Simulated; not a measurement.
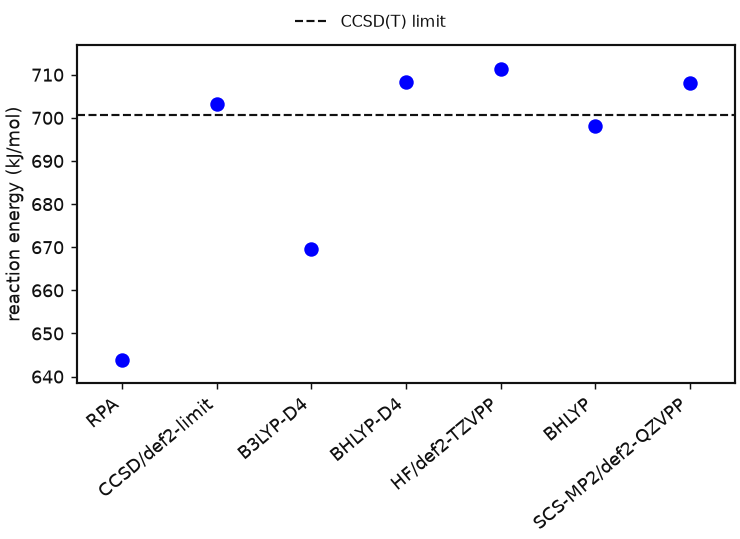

Electronic reaction energy of SiHBrF₂ (F[SiH](F)Br) → BrF (FBr) + SiHF (F[SiH]) [singlet] (SMILES in brackets) at several levels (functionals in def2-TZVPP unless a basis is named), isolated molecules at PBE0-D4 triple-zeta geometries, minima by their frequencies, no zero-point or thermal terms. The line is frozen-core CCSD(T) at the basis limit (MP2 extrapolated from triple and quadruple zeta, plus CCSD(T) less MP2 in a smaller set). RPA holds a correlation term that converges slowly with the basis, so part of the distance to the limit is basis error. No dispersion term is added to BHLYP. The distance of SCS-MP2/def2-QZVPP to the limit includes basis error. The limit lies 11.3 kJ/mol from CCSD(T)/def2-TZVPP, so the line itself is uncertain by a part of that.

Q: What do zero-point energy and temperature add?

A: Zero-point change −16.2 kJ/mol; at 298.15 K and 1 bar the CCSD(T) limit plus thermal terms gives an enthalpy of reaction of 688.6 and a free energy of 642.0 kJ/mol (harmonic PBE0-D4 modes, ideal gas).

Q: What range do the values span, the line included?

A: From 643.9 kJ/mol (RPA) to 711.4 kJ/mol (HF/def2-TZVPP).

Note: no scalar relativity up to krypton; outer-core shells are correlated without core-valence functions, which makes the correlated values less sure.
